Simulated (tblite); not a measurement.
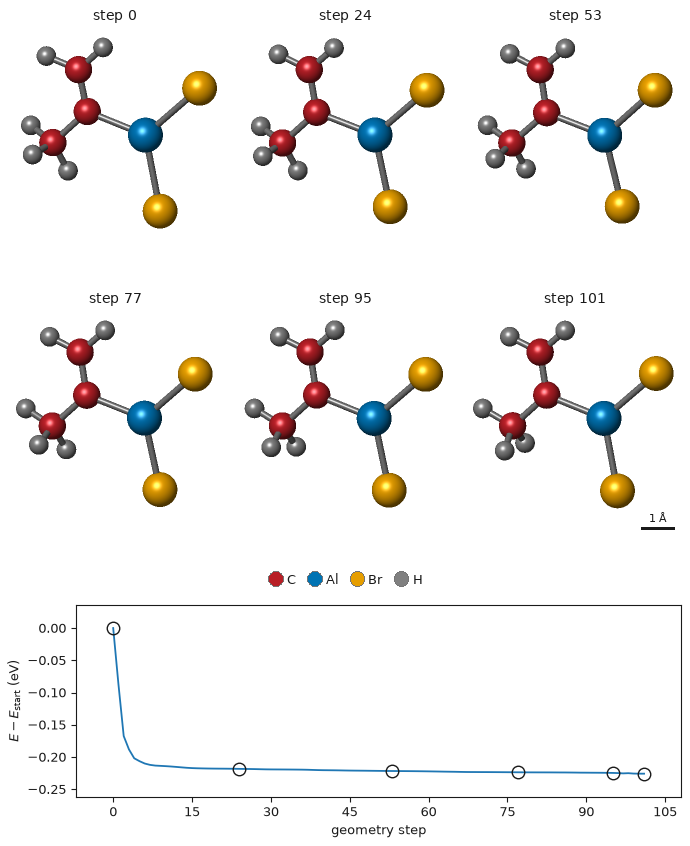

Frames of a relaxation of C$_{3}$H$_{5}$AlBr$_{2}$, marked on the history of the run. The picture is a ball-and-stick view, seen at a tilt.

These are results of tblite 0.8.0, GFN2-xTB geometry optimisation, gas phase, not measurements. 

Question: What happens along the run?

Answer: The atom that moves furthest after the best rigid fit is an H atom (0.55 Å). By element the largest moves are H 0.55 Å, Br 0.23 Å, Al 0.10 Å, C 0.09 Å. Among the contacts that change: Al–Br 2.382 → 2.260 Å, C–H 1.124 → 1.089 Å, Al–C 1.988 → 1.975 Å, C–H 1.093 → 1.082 Å. Among the angles between lasting bonds that change: H–C–H 109.6° → 107.1°. Among other motions, groups turn about C–C by about 35°. After 101 geometry steps the energy has fallen by 0.226 eV. The run took 0.54 s on 1 thread of Arm Neoverse V2, with other jobs on the host. From step 0 to 24: a Br atom moves most (0.13 Å), energy −0.218 eV. From step 24 to 53: an H atom moves most (0.16 Å), energy −0.003 eV. From step 53 to 77: an H atom moves most (0.14 Å), energy −0.002 eV. From step 77 to 95: an H atom moves most (0.12 Å), energy −0.001 eV. From step 95 to 101: H atoms move most (0.17 Å), energy −0.001 eV.

| step | E − E(0), eV |
| --- | --- |
| 0 | 0.0000 |
| 1 | -0.0873 |
| 2 | -0.1675 |
| 3 | -0.1883 |
| 4 | -0.2020 |
| 5 | -0.2065 |
| 6 | -0.2102 |
| 7 | -0.2122 |
| 8 | -0.2133 |
| 9 | -0.2138 |
| 10 | -0.2142 |
| 15 | -0.2173 |
| 20 | -0.2181 |
| 24 | -0.2185 |
| 29 | -0.2192 |
| 34 | -0.2195 |
| 39 | -0.2204 |
| 44 | -0.2210 |
| 48 | -0.2213 |
| 53 | -0.2218 |
| 58 | -0.2221 |
| 63 | -0.2228 |
| 67 | -0.2233 |
| 72 | -0.2235 |
| 77 | -0.2238 |
| 82 | -0.2239 |
| 87 | -0.2241 |
| 91 | -0.2244 |
| 96 | -0.2250 |
| 101 | -0.2259 |
